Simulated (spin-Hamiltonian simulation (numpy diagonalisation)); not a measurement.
# A phosphorus-centred radical: spin levels against field

Levels of a spin Hamiltonian for a phosphorus-centred radical with the field along y. Spin S = 1/2; g = 2.0062, 2.0060 and 2.0034 along x, y and z; A⊥(³¹P) = 596 MHz and A∥(³¹P) = 674 MHz.

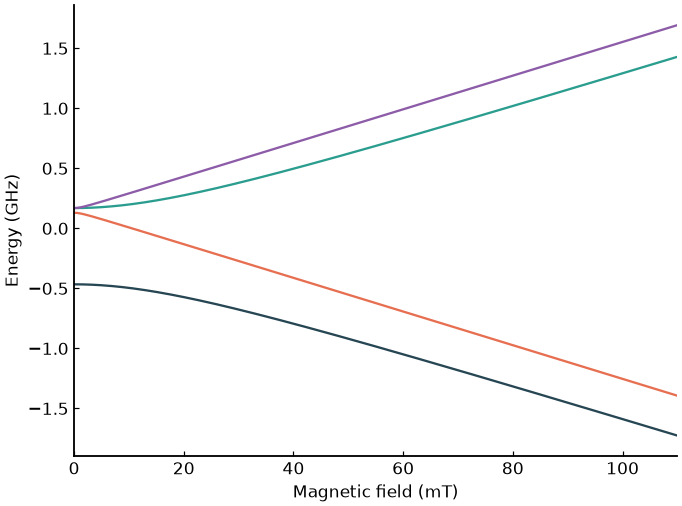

The diagram has 4 levels: 2S + 1 = 2 for the electron spin times 2I + 1 = 2 for the ³¹P nucleus. At zero field they fall into three groups between 0 and 635 MHz above the lowest. The splitting comes from the hyperfine coupling alone. Towards strong fields the slopes approach ±g μ_B/2h = ±14.0 GHz/T. Within each bundle neighbouring levels end up about |A|/2 = 298 MHz apart, with A the hyperfine coupling along y.

Values given without a source come from calculations.
